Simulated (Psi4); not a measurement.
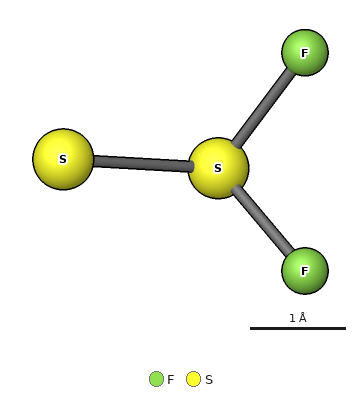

Figure 1. The structure (ball-and-stick view, seen on its broad side). Bond lengths as drawn: F–S 1.61 Å and S–S 1.86 Å.

## Run report: S$_{2}$F$_{2}$ (charge −1), single-point calculation

The run: single-point calculation of S$_{2}$F$_{2}$ (Thio-thionyl fluoride), charge −1, multiplicity 2. Method and program: MP2/cc-pVTZ, UHF (Psi4 1.11).

The geometry is that of the parent species in another charge or spin state. The geometry comes from this level: PBE0-D4/def2-TZVP.

## Input (calc.in)
```
memory 1600 MB

molecule geom {
  -1 2
  F      1.38881642     0.63644086     2.26587611
  S     -0.90875040    -0.17020763     0.45491377
  F      0.59235355    -2.61243298    -0.54082072
  S     -1.07243847     2.14618086    -2.17996916
  units au
  symmetry c1
}

set basis cc-pVTZ
set reference uhf
set puream true
set scf_type cd
set num_frozen_docc 12
set cholesky_tolerance 1e-05
set maxiter 100

e, wfn = energy("mp2", return_wfn=True)
```

Hardware: 1 thread of Intel Xeon @ 2.70GHz, 189 GiB of memory available, shared host.

Launched with:
```bash
psi4 -i calc.in -o calc.out -n 1
```

## Output
```
Psi4 1.11 release

   => Loading Basis Set <=

    Name: CC-PVTZ
    Role: ORBITAL
    Keyword: BASIS

         ---------------------------------------------------------
                                   SCF
                              UHF Reference
                        1 Threads,   1525 MiB Core
         ---------------------------------------------------------

  ==> Geometry <==

    Molecular point group: c1
    Full point group: C1

    Geometry (in Bohr), charge = -1, multiplicity = 2:

       Center              X                  Y                   Z               Mass
    ------------   -----------------  -----------------  -----------------  -----------------
         F            1.640958920849     0.384969178212     2.485417876313    18.998403162730
         S           -0.656607899151    -0.421679311788     0.674455536313    31.972071174400
         F            0.844496050849    -2.863904661788    -0.321278953687    18.998403162730
         S           -0.820295969151     1.894709178212    -1.960427393687    31.972071174400

  Running in c1 symmetry.

  Rotational constants: A =      0.27162  B =      0.13239  C =      0.10112 [cm^-1]
  Rotational constants: A =   8142.81993  B =   3968.85594  C =   3031.47676 [MHz]
  Nuclear repulsion =  240.671041810069113

  Charge       = -1
  Multiplicity = 2
  Electrons    = 51
  Nalpha       = 26
  Nbeta        = 25

  ==> Algorithm <==

  SCF Algorithm Type is CD.
  DIIS enabled.
  MOM disabled.
  Fractional occupation disabled.
  Guess Type is SAD.
  Energy threshold   = 1.00e-08
  Density threshold  = 1.00e-08
  Integral threshold = 1.00e-12

  ==> Primary Basis <==

  Basis Set: CC-PVTZ
    Blend: CC-PVTZ
    Number of shells: 44
    Number of basis functions: 128
    Number of Cartesian functions: 148
    Spherical Harmonics?: true
    Max angular momentum: 3

  ==> Integral Setup <==

RuntimeError:
Fatal Error: Not enough memory for CD.

Printing out the relevant lines from the Psithon --> Python processed input file:
    core.set_global_option("PUREAM", "true")
    core.set_global_option("SCF_TYPE", "cd")
    core.set_global_option("NUM_FROZEN_DOCC", 12)
    core.set_global_option("CHOLESKY_TOLERANCE", 1e-05)
    core.set_global_option("MAXITER", 100)
--> e, wfn = energy("mp2", return_wfn=True)

!----------------------------------------------------------------------------------!
!                                                                                  !
! Fatal Error: Not enough memory for CD.                                           !
!                                                                                  !
!----------------------------------------------------------------------------------!

    Psi4 run time: 0:00:23.67
```

## Outcome

- outcome: refused by the program

The program refused the input: “Fatal Error: Not enough memory for CD.”

The Psi4 run behind this (4 atoms in its input) lasted 26 s of wall time on one thread of Intel Xeon at 2.7 GHz. The machine was shared with other jobs.
